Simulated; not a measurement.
# Infrared and Raman lines of SnO₂

A single layer of SnO₂ with a hexagonal cell, 2.0 Å from its lowest to its highest nuclei, a = 3.228 Å in the plane. Zone-centre modes computed with PBE by linear response (a plane-wave cutoff of 420 eV and 12 × 12 × 1 k-points). Each line is drawn with a width of 10 cm⁻¹, chosen for the plot; the lines are those of transverse modes.

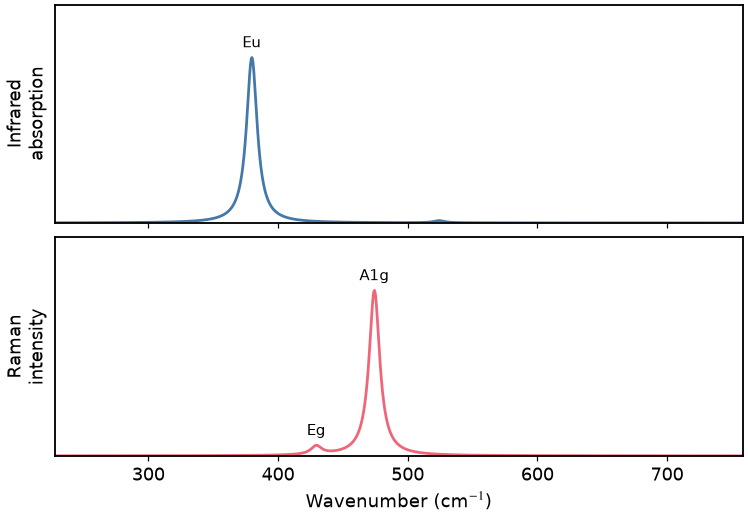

The primitive cell has three atoms, so there are 6 optical modes at the zone centre; they fall on four frequencies. The strongest infrared line is the Eu one at 379.8 cm⁻¹. The strongest Raman line is the A1g one at 474.3 cm⁻¹. No mode appears in both spectra, as must be in a crystal with inversion symmetry.

```
frequency (cm⁻¹)  modes  symmetry  infrared (strongest = 100)  Raman (strongest = 100)
           379.8      2        Eu                         100                        0
           429.5      2        Eg                           0                      5.2
           474.3      1       A1g                           0                      100
           524.2      1       A2u                         1.3                        0
```

The run (DFPT phonons and Raman tensors, PBE, SnO2, 3 atoms, k-mesh 12×12×1, cutoff 420 eV) took 5.5 min on 8 threads of Arm Neoverse N1, shared host.
